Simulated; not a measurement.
# YbSn$_{3}$: single-point calculation

YbSn$_{3}$ (Pm-3m, 4 atoms in the cell), computed with DFT, PBEsol, plane waves, PAW, no spin polarisation.

The structure was built on a prototype by a generator; it need not be a known phase.

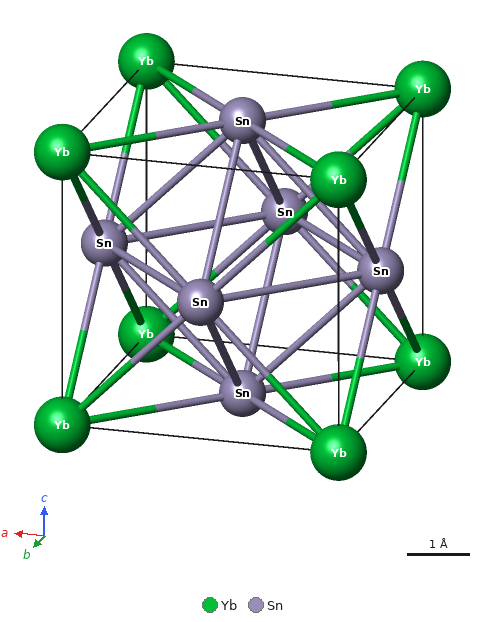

**Figure 1.** The input geometry (ball-and-stick view of the cell of the calculation, seen at an oblique angle). An atom can appear more than once, as a periodic image. Near neighbours in the periodic cell (some may lie outside the picture): Yb has 12 Sn at 3.31 Å; Sn has 8 Sn at 3.31 Å and 4 Yb at 3.31 Å.

Input file
```yaml
crystal:
  lattice:
    - [4.6829987842, 0.0, 0.0]
    - [0.0, 4.6829987842, 0.0]
    - [0.0, 0.0, 4.6829987842]
  atoms:
    - { symbol: Yb, position: [0.0, 0.0, 0.0] }
    - { symbol: Sn, position: [0.0, 0.5, 0.5] }
    - { symbol: Sn, position: [0.5, 0.5, 0.0] }
    - { symbol: Sn, position: [0.5, 0.0, 0.5] }
basis:
  ecutwfc: 420
  ecutrho_ratio: 4
kpoints:
  mp_grid: { grid: [8, 8, 8] }
hamiltonian:
  xc: pbesol
scf:
  occupations: { method: gaussian, width: 0.05 }
output:
  forces: true
  stress: true
  write_density: true
  write_potential: true
  elf: true
  volumetric_format: npy
```

Run on 4 threads of Arm Neoverse V1, 24 GiB of memory available, shared host.

Command:
```bash
dft run input.yaml --threads 4 --pin off --max-ram 9216MiB --backend cpu --events-out ev --progress --plain --runs-dir out
```

Output
```
Engine: dft, aarch64-unknown-linux-gnu
Pseudopotentials: kind: paw
Pseudopotential: Yb, paw, valence charge 24, recommended cutoff 420 eV (normal), Yb.paw
Pseudopotential: Sn, paw, valence charge 14, recommended cutoff 420 eV (normal), Sn.paw
Functional definition: PBEsol
  exchange = pbesol_x
  correlation = pbesol_c
Crystal: 4 atoms, lattice volume = 102.700 Å³
Basis set: ecut = 420 eV, 2007 PW (Γ), exchange–correlation on 64×64×64 points (8 copies of the dense FFT grid, shifted against one another)
Bands: 40, of which v1, the nominal top of the filled ones, is band 33 counted from 1 (32 counted from 0)
Symmetry: 48 space group operations
Space group: Pm-3m (ITA 221), of the structure as read, at distance tolerance 4.7e-5 Å
k-points: 35 of 512
Non-local potential: Yb, projectors of the file, l = 0: 3, l = 1: 2, l = 2: 2, l = 3: 3
Non-local potential: Sn, projectors of the file, l = 0: 2, l = 1: 2, l = 2: 2, l = 3: 2
PAW form: soft (Blöchl's): semilocal exchange-correlation on the pseudo side does not see the compensation charge
PAW frozen core: Yb, regenerated for the run's functional, and the local potential with it (the file was generated under x = pbe(κ = 0.804, μ = 0.2195149727645171), c = pbe(β = 0.06672455060314922))
PAW frozen core: Sn, regenerated for the run's functional, and the local potential with it (the file was generated under x = pbe(κ = 0.804, μ = 0.2195149727645171), c = pbe(β = 0.06672455060314922))
PAW one-centre angular grid: Yb, 590 points (default); XC on 64 Gauss nodes
PAW one-centre angular grid: Sn, 590 points (default); XC on 64 Gauss nodes
Initial density: superposition of atomic densities (neutral atoms: chi_scale 0, normalization atom), corrected by the library's trained network
Initial wavefunctions: pseudopotential atomic-orbital guess
Functional: x = pbesol(κ = 0.804, μ = 0.12345679012345678), c = pbesol(β = 0.046)
SCF iter   1: F=—  HF=-31527.821496 eV  |F-HF|=—  |Δ(HF+E_count)|=         —  Δρ=5.48e-3  dr2=2.99e-2  ethr=1.77e-3  ⟨swp⟩=7.3  Hψ=5995  notcnv=0  defer=2
preconditioner: auto → Kerker (q_TF=auto, 2.534 Å⁻¹)  [metal: Δε(μ)=0.031 eV  Ē_g=15.977 eV  σ=0.050 eV  W_gap=0.34  n_scr=26 (ndim 8)  ℏωp=29.3 eV  f_vac=0.000  D(μ)=1.13/eV (n_scr^D=6)]
SCF iter   2: F=—  HF=-31527.816956 eV  |F-HF|=—  |Δ(HF+E_count)|=   4.54e-3  Δρ=2.96e-3  dr2=1.01e-2  ethr=4.53e-5  ⟨swp⟩=2.2  Hψ=2787  notcnv=0  defer=24
SCF iter   3: F=—  HF=-31527.815754 eV  |F-HF|=—  |Δ(HF+E_count)|=   1.20e-3  Δρ=4.12e-4  dr2=3.74e-4  ethr=1.53e-5  ⟨swp⟩=1.0  Hψ=1334  notcnv=0  defer=24
SCF iter   4: F=—  HF=-31527.815785 eV  |F-HF|=—  |Δ(HF+E_count)|=   3.02e-5  Δρ=1.57e-4  dr2=3.08e-5  ethr=5.66e-7  ⟨swp⟩=2.1  Hψ=2447  notcnv=0  defer=24
SCF iter   5: F=—  HF=-31527.815785 eV  |F-HF|=—  |Δ(HF+E_count)|=   4.91e-7  Δρ=8.77e-5  dr2=6.73e-6  ethr=4.67e-8  ⟨swp⟩=2.0  Hψ=2363  notcnv=0  defer=24
SCF iter   6: F=—  HF=-31527.815782 eV  |F-HF|=—  |Δ(HF+E_count)|=   2.72e-6  Δρ=2.87e-5  dr2=9.20e-7  ethr=1.02e-8  ⟨swp⟩=2.0  Hψ=2486  notcnv=0  defer=24
SCF iter   7: F=—  HF=-31527.815782 eV  |F-HF|=—  |Δ(HF+E_count)|=   5.79e-7  Δρ=2.12e-5  dr2=4.41e-7  ethr=1.39e-9  ⟨swp⟩=2.0  Hψ=2490  notcnv=0  defer=24
SCF iter   8: F=-31527.815782 eV  HF=-31527.815782 eV  |F-HF|=7.76e-8  |Δ(HF+E_count)|=   1.26e-7  Δρ=7.00e-6  dr2=5.34e-8  ethr=1.52e-10  ⟨swp⟩=13.3  Hψ=12752  notcnv=0
SCF 1 converged in 8 iterations: F = -31527.815782 eV  dr2 = 5.34e-8
  greatest PAW one-centre occupation: 0.996 electrons in one spin orbital (limit 2), on the Yb atom at site 0 (counted from 0), in its partial waves of l = 0
SCF converged after 8 iterations
Free energy (F): -31527.815782 eV
Harris-Foulkes:  -31527.815782 eV  (|F-HF|=7.76e-8)
Internal energy: -31527.814583 eV  (E = F + TS)
E sigma→0 (E₀):  -31527.815182 eV
Entropy (-TS):   -0.001199 eV (-0.300 meV/atom)
Fermi energy:    12.508363 eV
--- Per-component energies (eV) ---
  E_band       = -129.573042
  E_kinetic    = 920.596237
  E_local      = -8413.991161  (includes V_loc(G=0)·N_el)
  E_nonlocal   = 457.548418
  E_hartree    = 4173.317775
  E_xc         = -1303.214569
  E_vxc        = -497.904370  (∫ρ·V_xc dr)
  E_paw        = -19427.761982  (= ΣΔE_a)
  E_vpaw       = -942.482806  (= ΣTr[D̂ρ^β])
  E_aug_tail   = 0.000001  (compensation charges beyond the density's cutoff)
  E_ewald      = -7936.293015
  E_core_change = 1.983713  (= ΣΔE_core)
  E_smearing   = -0.001199  (= −TS)
  E_closure    = -0.000000  (closes the sum)
  Σ components = -31527.815782   (vs F -31527.815782, Δ=0.00e0)
--- Forces (eV/Å), atoms counted from 1 ---
  atom   1  Yb    -0.00000000     0.00000000     0.00000000
  atom   2  Sn     0.00000000     0.00000000     0.00000000
  atom   3  Sn     0.00000000    -0.00000000     0.00000000
  atom   4  Sn     0.00000000    -0.00000000    -0.00000000
  max |Σ_I F_I| component: 1.63e-28 eV/Å
--- Stress (GPa, compression-positive) ---
       -1.716714       0.000000       0.000000
        0.000000      -1.716714       0.000000
        0.000000       0.000000      -1.716714
  P = ⅓ Tr σ = -1.7167 GPa (-17.167 kbar)
--- Band table (eV; the first three rows and the last of 35) ---
  k-point 0: bands = ["-39.0534", "-11.4127", "-11.4127", "-11.4127", "-8.9369", "-8.9369", "-8.9369", "-8.9331", "-8.8096", "-8.8096", "-8.7631", "-8.7631", "-8.7631", "-8.7590", "-8.7590", "-8.6611", "-8.6611", "-8.6611", "-8.6487", "1.7136", "7.4720", "7.4720", "9.5663", "9.5663", "9.5663", "11.9065", "11.9065", "11.9065", "11.9944", "12.0643", "12.0643", "12.0643", "13.6703", "14.7869", "14.7869", "14.7869", "15.1485", "15.1485", "15.1485", "15.5731"]
  k-point 1: bands = ["-39.0534", "-11.4173", "-11.4139", "-11.4139", "-8.9355", "-8.9268", "-8.9268", "-8.9260", "-8.8084", "-8.8040", "-8.7644", "-8.7637", "-8.7613", "-8.7613", "-8.7588", "-8.6718", "-8.6718", "-8.6611", "-8.6536", "1.8291", "6.8434", "7.5424", "9.6314", "9.6314", "10.0692", "11.8923", "11.9036", "11.9036", "11.9936", "12.0602", "12.0602", "12.0625", "13.6733", "13.9709", "13.9709", "14.1033", "15.1806", "15.6088", "16.1625", "16.1625"]
  k-point 2: bands = ["-39.0533", "-11.4282", "-11.4168", "-11.4168", "-8.9322", "-8.9068", "-8.8980", "-8.8980", "-8.8056", "-8.7886", "-8.7773", "-8.7677", "-8.7584", "-8.7574", "-8.7574", "-8.7015", "-8.7015", "-8.6673", "-8.6611", "2.1692", "5.7364", "7.7357", "9.8056", "9.8056", "10.8966", "11.7984", "11.8869", "11.8869", "11.9918", "12.0460", "12.0460", "12.0639", "12.5607", "13.2318", "13.2318", "15.0506", "15.2624", "15.3773", "16.4481", "16.4481"]
  k-point 34: bands = ["-39.0529", "-11.4284", "-11.4284", "-11.4284", "-8.8772", "-8.8772", "-8.8772", "-8.8442", "-8.8427", "-8.8427", "-8.8427", "-8.7720", "-8.7720", "-8.7720", "-8.7391", "-8.7391", "-8.6631", "-8.6631", "-8.6631", "5.4512", "5.4512", "5.4512", "7.5731", "9.0162", "9.0162", "9.0162", "11.9835", "11.9835", "11.9835", "12.0112", "12.0112", "12.0112", "12.0230", "12.8790", "16.6925", "16.6925", "17.4638", "17.4638", "17.4638", "18.6858"]
```

File rho_z.tsv
```
# z_ang	rho[e/angstrom^3]
# format = dft-planar-average/11
# lattice	4.682998784	0.000000000	0.000000000
# lattice	0.000000000	4.682998784	0.000000000
# lattice	0.000000000	0.000000000	4.682998784
# sites	4
# site	70	0.000000000	0.000000000	0.000000000
# site	50	0.000000000	2.341499392	2.341499392
# site	50	2.341499392	2.341499392	0.000000000
# site	50	2.341499392	0.000000000	2.341499392
0.000000	1.820602e0
0.146344	1.654248e0
0.292687	1.253031e0
0.439031	8.184816e-1
0.585375	4.940944e-1
0.731719	3.057907e-1
0.878062	2.136700e-1
1.024406	1.749687e-1
1.170750	1.657713e-1
1.317093	1.774135e-1
1.463437	2.118983e-1
1.609781	2.823934e-1
1.756125	4.116728e-1
1.902468	6.169387e-1
2.048812	8.774652e-1
2.195156	1.110933e0
2.341499	1.206528e0
2.487843	1.110933e0
2.634187	8.774652e-1
2.780531	6.169387e-1
2.926874	4.116728e-1
3.073218	2.823934e-1
3.219562	2.118983e-1
3.365905	1.774135e-1
3.512249	1.657713e-1
3.658593	1.749687e-1
3.804937	2.136700e-1
3.951280	3.057907e-1
4.097624	4.940944e-1
4.243968	8.184816e-1
4.390311	1.253031e0
4.536655	1.654248e0
```

File v_z.tsv
```
# z_ang	v_es[eV]	v_tot[eV]
# format = dft-planar-average/11
# xc	pbesol
# density_cutoff_ev	1680
# datasets	Yb=:simpson_from_first_knot:soft:shift=-1272958	Sn=:simpson_from_first_knot:soft:shift=-491537
# lattice	4.682998784	0.000000000	0.000000000
# lattice	0.000000000	4.682998784	0.000000000
# lattice	0.000000000	0.000000000	4.682998784
# sites	4
# site	70	0.000000000	0.000000000	0.000000000
# site	50	0.000000000	2.341499392	2.341499392
# site	50	2.341499392	2.341499392	0.000000000
# site	50	2.341499392	0.000000000	2.341499392
0.000000	4.886744e0	-7.756058e0
0.146344	4.956304e0	-7.519409e0
0.292687	5.223705e0	-6.783880e0
0.439031	5.817065e0	-5.513658e0
0.585375	6.845775e0	-3.729166e0
0.731719	8.292739e0	-1.589101e0
0.878062	9.901606e0	5.363418e-1
1.024406	1.115932e1	2.094426e0
1.170750	1.164012e1	2.662733e0
1.317093	1.125986e1	2.158837e0
1.463437	1.019393e1	7.780559e-1
1.609781	9.037097e0	-9.152275e-1
1.756125	8.463663e0	-2.265298e0
1.902468	8.719078e0	-2.920419e0
2.048812	9.549951e0	-2.955635e0
2.195156	1.040643e1	-2.723885e0
2.341499	1.076381e1	-2.594826e0
2.487843	1.040643e1	-2.723885e0
2.634187	9.549951e0	-2.955635e0
2.780531	8.719078e0	-2.920419e0
2.926874	8.463663e0	-2.265298e0
3.073218	9.037097e0	-9.152275e-1
3.219562	1.019393e1	7.780559e-1
3.365905	1.125986e1	2.158837e0
3.512249	1.164012e1	2.662733e0
3.658593	1.115932e1	2.094426e0
3.804937	9.901606e0	5.363418e-1
3.951280	8.292739e0	-1.589101e0
4.097624	6.845775e0	-3.729166e0
4.243968	5.817065e0	-5.513658e0
4.390311	5.223705e0	-6.783880e0
4.536655	4.956304e0	-7.519409e0
```

Results in brief

| quantity | value |
| --- | --- |
| outcome | converged |
| space group (tolerance 0.01 Å) | Pm-3m (221) |
| electrons treated | 66 |
| free energy | −31527.8158 eV |
| Fermi energy | 12.508 eV |
| pressure | −1.72 GPa |
| largest force (length of the vector) | under 0.001 eV/Å |
| wall time | 4 s (CPU time 14 s) |
| peak memory | 0.48 GiB |

Settings chosen away from the usual ones: magnetization = null. These settings are looser than, or depart from, a standard set-up, so the numbers are not reference values for this system.
